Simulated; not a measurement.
## What a change does: single-point calculation on C₃H₁₁AlFN

System: C₃H₁₁AlFN, SMILES C[NH2+][Al-]([CH3])([CH3])[F].
Method of the first run: RKS PBE-D4/def2-TZVPP.

The geometry comes from this level: PBE0-D4/def2-TZVP. Text and figures count atoms from 1; the logs count them from 0 in places.

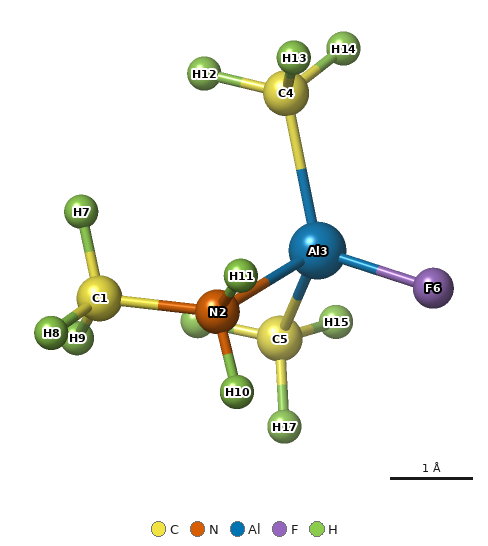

Fig. 1: The structure (ball-and-stick view, seen at a tilt; atoms are numbered from 1 in the order of the input). Sticks mark near contacts. Bond lengths as drawn: Al–C 1.97 Å, Al–F 1.69 Å, Al–N 2.05 Å, C–H 1.09 to 1.10 Å, C–N 1.47 Å and H–N 1.02 Å.

**The input, the first run**
```yaml
crystal:
  periodic: [false, false, false]
  atoms:
    - {symbol: C, position_ang: [0.128978, -1.965648, -0.371307]}
    - {symbol: N, position_ang: [-0.105434, -0.767517, -1.187904]}
    - {symbol: Al, position_ang: [-0.123144, 1.021479, -0.195752]}
    - {symbol: C, position_ang: [1.699477, 1.152389, 0.530373]}
    - {symbol: C, position_ang: [-1.665413, 0.851442, 1.012066]}
    - {symbol: F, position_ang: [-0.403970, 1.928487, -1.591180]}
    - {symbol: H, position_ang: [1.091733, -1.868348, 0.129266]}
    - {symbol: H, position_ang: [0.124366, -2.881672, -0.965432]}
    - {symbol: H, position_ang: [-0.646302, -2.029818, 0.391463]}
    - {symbol: H, position_ang: [-0.995468, -0.833252, -1.673464]}
    - {symbol: H, position_ang: [0.601200, -0.683972, -1.913128]}
    - {symbol: H, position_ang: [1.892436, 0.427255, 1.328992]}
    - {symbol: H, position_ang: [2.474277, 1.014885, -0.232317]}
    - {symbol: H, position_ang: [1.872512, 2.141715, 0.967492]}
    - {symbol: H, position_ang: [-1.876730, 1.805016, 1.507871]}
    - {symbol: H, position_ang: [-1.500899, 0.120804, 1.812051]}
    - {symbol: H, position_ang: [-2.586520, 0.566355, 0.491312]}
basis:
  gaussian: {orbitals: def2-TZVPP}
hamiltonian: {xc: pbe, dispersion: d4}
output: {forces: true, orbitals: {seedname: orbitals}}
```

Command:
```bash
dft run in.yaml --threads 4 --pin off --events-out ev --progress --plain --max-ram 11315MiB
```

Hardware: 4 threads of Arm Neoverse V2, 23 GiB of memory available, shared host.

**Output (the first run)**
```
Functional definition: PBE
  parameter kappa = 0.804
  parameter beta = 0.06672455060314922
  exchange = pbe_x(kappa = kappa, mu = beta*pi^2/3)
  correlation = pbe_c(beta = beta)
1769 factors; their error is unknown
mean field evaluation 1: about -14060.5235 eV, gradient 1.2e2 eV
mean field evaluation 2: about -14015.8295 eV, gradient 1.7e2 eV
mean field evaluation 4: about -14087.7913 eV, gradient 1.6e1 eV
mean field evaluation 8: about -14088.2784 eV, gradient 9.3e-2 eV
mean field evaluation 16: about -14088.2490 eV, gradient 1.8e-4 eV
mean field -14088.24897321 eV, -517.7336004074 hartree, gradient 3.1e-5 eV, S^2 0.000000; 0 other end points of the search recorded, 0 dependent functions left out
the calculation of the forces begins
reference -14088.24902750 eV, -517.7336024026 hartree; 29, 29 occupied and 322, 322 virtual orbitals, 1769 factors
Total energy: -14088.58441578 eV, -517.7459276943 hartree
Atom 0 at     0.128978    -1.965648    -0.371307 Å, force     0.019282    -0.134430     0.044593 eV/Å
Atom 1 at    -0.105434    -0.767517    -1.187904 Å, force     0.004543     0.161710     0.133110 eV/Å
Atom 2 at    -0.123144     1.021479    -0.195752 Å, force     0.046838    -0.061302     0.288271 eV/Å
Atom 3 at     1.699477     1.152389     0.530373 Å, force    -0.079295    -0.023668    -0.038351 eV/Å
Atom 4 at    -1.665413     0.851442     1.012066 Å, force     0.068299    -0.010599    -0.059549 eV/Å
Atom 5 at    -0.403970     1.928487    -1.591180 Å, force    -0.076334     0.256343    -0.372687 eV/Å
Atom 6 at     1.091733    -1.868348     0.129266 Å, force     0.191106     0.012741     0.109082 eV/Å
Atom 7 at     0.124366    -2.881672    -0.965432 Å, force     0.003594    -0.204540    -0.101979 eV/Å
Atom 8 at    -0.646302    -2.029818     0.391463 Å, force    -0.150114    -0.018781     0.160333 eV/Å
Atom 9 at    -0.995468    -0.833252    -1.673464 Å, force    -0.287454    -0.020967    -0.172785 eV/Å
Atom 10 at     0.601200    -0.683972    -1.913128 Å, force     0.223733     0.026757    -0.249417 eV/Å
Atom 11 at     1.892436     0.427255     1.328992 Å, force     0.045718    -0.131263     0.149642 eV/Å
Atom 12 at     2.474277     1.014885    -0.232317 Å, force     0.152292    -0.023458    -0.134407 eV/Å
Atom 13 at     1.872512     2.141715     0.967492 Å, force     0.037777     0.182680     0.083185 eV/Å
Atom 14 at    -1.876730     1.805016     1.507871 Å, force    -0.043733     0.175042     0.095623 eV/Å
Atom 15 at    -1.500899     0.120804     1.812051 Å, force     0.021076    -0.134033     0.152717 eV/Å
Atom 16 at    -2.586520     0.566355     0.491312 Å, force    -0.177329    -0.052232    -0.087381 eV/Å
Dipole moment:     0.066542    -1.086640    -0.216009 e Å
```

For the second run the input was changed thus:
```diff
-hamiltonian: {xc: pbe, dispersion: d4}
+hamiltonian: {xc: r2scan, dispersion: d4}
```

Predict how the results change.

The total energies belong to different models, so their difference says nothing on which is more stable or more accurate. The largest force goes from 0.459 to 0.279 eV/Å. The HOMO goes from −5.67 to −5.94 eV. The LUMO goes from −0.70 to −0.01 eV. The dipole moment goes from 5.33 to 5.41 D. On the same kind of shared host the second run took about 2 times as long.

**Output (the second run)**
```
Functional definition: r2SCAN
  parameter k0 = 0.174
  parameter k1 = 0.065
  parameter a1 = 4.9479
  exchange = r2scan_x(k0 = k0, k1 = k1, a1 = a1)
  correlation = r2scan_c
1769 factors; their error is unknown
mean field evaluation 1: about -14073.9357 eV, gradient 1.0e2 eV
mean field evaluation 2: about -14054.6888 eV, gradient 1.4e2 eV
mean field evaluation 4: about -14096.5433 eV, gradient 8.8e0 eV
mean field evaluation 8: about -14096.6988 eV, gradient 2.7e-1 eV
mean field evaluation 16: about -14096.6641 eV, gradient 3.7e-4 eV
mean field -14096.66407806 eV, -518.0428498066 hartree, gradient 2.7e-5 eV, S^2 0.000000; 0 other end points of the search recorded, 0 dependent functions left out
the calculation of the forces begins
reference -14096.66409338 eV, -518.0428503696 hartree; 29, 29 occupied and 322, 322 virtual orbitals, 1769 factors
Total energy: -14096.75574816 eV, -518.0462186206 hartree
Atom 0 at     0.128978    -1.965648    -0.371307 Å, force     0.043948    -0.234223     0.145577 eV/Å
Atom 1 at    -0.105434    -0.767517    -1.187904 Å, force    -0.033323     0.244270    -0.069211 eV/Å
Atom 2 at    -0.123144     1.021479    -0.195752 Å, force     0.004265    -0.024522     0.013686 eV/Å
Atom 3 at     1.699477     1.152389     0.530373 Å, force    -0.053156    -0.006291    -0.012896 eV/Å
Atom 4 at    -1.665413     0.851442     1.012066 Å, force     0.047549     0.002607    -0.027375 eV/Å
Atom 5 at    -0.403970     1.928487    -1.591180 Å, force    -0.003177     0.009246    -0.015481 eV/Å
Atom 6 at     1.091733    -1.868348     0.129266 Å, force    -0.019905     0.006939    -0.014824 eV/Å
Atom 7 at     0.124366    -2.881672    -0.965432 Å, force     0.001165     0.008378     0.013067 eV/Å
Atom 8 at    -0.646302    -2.029818     0.391463 Å, force     0.012893     0.010189    -0.019830 eV/Å
Atom 9 at    -0.995468    -0.833252    -1.673464 Å, force    -0.016228    -0.011467    -0.027233 eV/Å
Atom 10 at     0.601200    -0.683972    -1.913128 Å, force     0.009665    -0.009201    -0.030966 eV/Å
Atom 11 at     1.892436     0.427255     1.328992 Å, force     0.023282     0.021362    -0.006445 eV/Å
Atom 12 at     2.474277     1.014885    -0.232317 Å, force     0.007928     0.002663     0.021933 eV/Å
Atom 13 at     1.872512     2.141715     0.967492 Å, force     0.021167    -0.017604     0.000107 eV/Å
Atom 14 at    -1.876730     1.805016     1.507871 Å, force    -0.016887    -0.021133     0.005622 eV/Å
Atom 15 at    -1.500899     0.120804     1.812051 Å, force    -0.027408     0.016978     0.000912 eV/Å
Atom 16 at    -2.586520     0.566355     0.491312 Å, force    -0.001780     0.001810     0.023356 eV/Å
Dipole moment:     0.067078    -1.102508    -0.222292 e Å
```

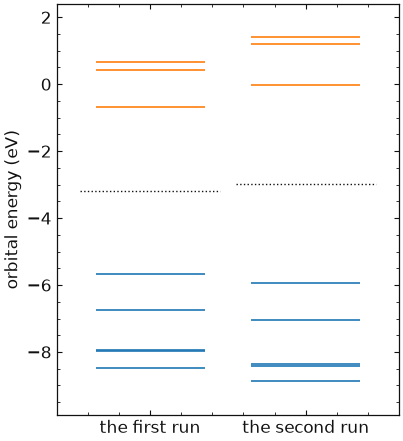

Fig. 2: The five highest filled and three lowest empty orbital energies of the two runs; the dotted lines part filled from empty levels. The HOMO–LUMO gap is 4.98 eV in the first run and 5.93 eV in the second run.

**The two runs side by side**

| quantity | the first run | the second run |
| --- | --- | --- |
| outcome | converged | converged |
| total energy (hartree) | −517.745928 | −518.046219 |
| HOMO (eV) | −5.67 | −5.94 |
| LUMO (eV) | −0.70 | −0.01 |
| dipole moment (D) | 5.33 | 5.41 |
| largest force (eV/Å) | 0.459 | 0.279 |
| basis functions | 351 | 351 |
| wall time (shared host) | 3.6 s | 7 s |
